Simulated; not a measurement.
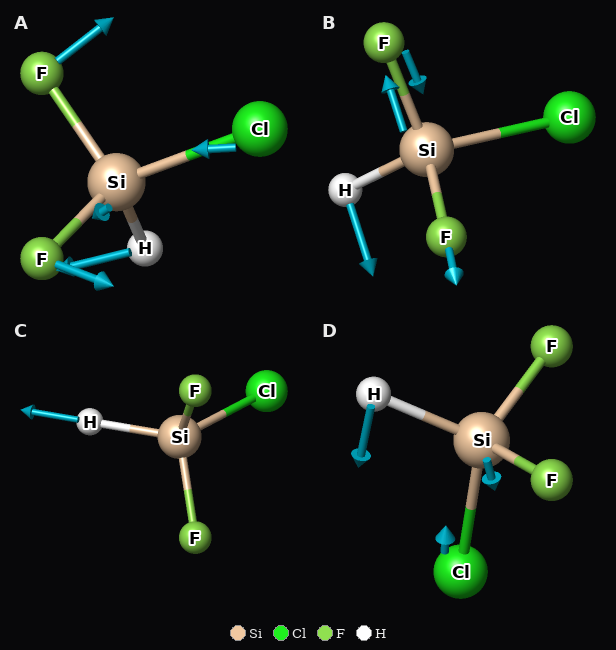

4 normal modes of one molecule or complex, as arrows. Harmonic vibrations computed with RKS PBE0-D4/def2-TZVP at a stationary point of the same level.

Match the panels to the wavenumbers 274 cm⁻¹, 579 cm⁻¹, 985 cm⁻¹, 2337 cm⁻¹.

A: 274 cm⁻¹, angle bending
B: 985 cm⁻¹
C: 2337 cm⁻¹, Si–H stretching
D: 579 cm⁻¹

Timing: the PBE0-D4/def2-TZVP vibrational analysis behind this (5 atoms in its input) needed 26 s on 4 threads of Arm Neoverse N1. The host was shared, so the time is rough. The program was a development build.
